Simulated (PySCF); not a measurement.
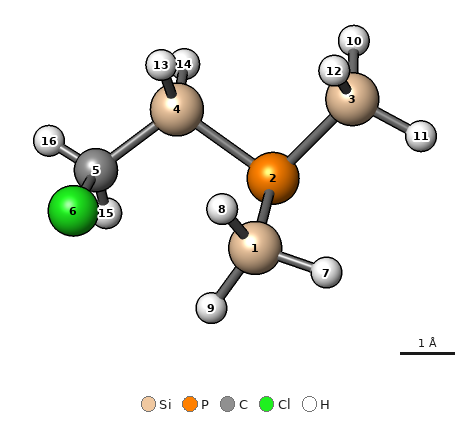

The structure as given in the input (ball-and-stick view, seen at a tilt; atoms are numbered from 1 in the order of the input).

Excited-state calculation, with input and output: CH$_{10}$ClPSi$_{3}$

System: CH$_{10}$ClPSi$_{3}$, SMILES [SiH3]P([SiH3])[SiH2]CCl.
Method: TDA wB97X-D/def2-SVPD, vertical, gas phase, core orbitals frozen in the response (PySCF 2.14.0).

The run did not end well. The geometry comes from this level: GFN2-xTB.

**Input file**
```
{"job": {"kind": "uv", "xc": "wB97X-D", "basis": "def2-SVPD", "nstates": 12, "ntriplets": 5, "tda": true, "scf": {"guess": "random", "max_cycle": 1}}, "charge": 0, "multiplicity": 1}
Si    -0.536313     1.981579    -0.466093
P     -0.706422    -0.206205    -0.911789
Si    -2.492279    -0.803465     0.271252
Si     0.884927    -1.156388     0.300180
C      2.563420    -0.469964    -0.299431
Cl     2.786568     1.164108     0.366406
H     -1.842331     2.546770    -0.809391
H     -0.243828     2.241941     0.943287
H      0.498370     2.516281    -1.345362
H     -2.489524    -2.263149     0.326644
H     -3.657316    -0.298674    -0.451219
H     -2.485606    -0.265003     1.633473
H      0.834578    -0.939051     1.748936
H      0.856428    -2.592623     0.015815
H      2.619172    -0.381357    -1.381724
H      3.402558    -1.065857     0.047607
```

The first line tells a small driver script what to run in PySCF; the rest is the geometry in Å.

Hardware: 1 CPU thread, shared host.

Launched with:
```bash
OMP_NUM_THREADS=1 python <driver script> task.json out
```

**Log**
```
start from random orthonormal orbitals
final grid: 124384 points
cycle   1  E = -1645.3825356688  dE = -1.116e+03  |g| = 9.124e+00  |ddm| = 3.639e+03
SCF not converged, last energy = -1645.3825356688
```

**Outcome**

| quantity | value |
| --- | --- |
| outcome | not converged |
| total energy | −1645.382536 hartree |
| HOMO | −128.14 eV |
| LUMO | −127.48 eV |
| dipole moment | 73.27 D |
| wall time | 7.2 s |
| peak memory | 0.94 GiB |

**Diagnosis**

Some settings of this run were drawn to be unusual or wrong. The run did not converge. At least one of its steps failed, so the values that rest on that step are not results.

Hardware used: one thread of Intel Xeon Platinum 8488C. The machine was shared with other jobs.
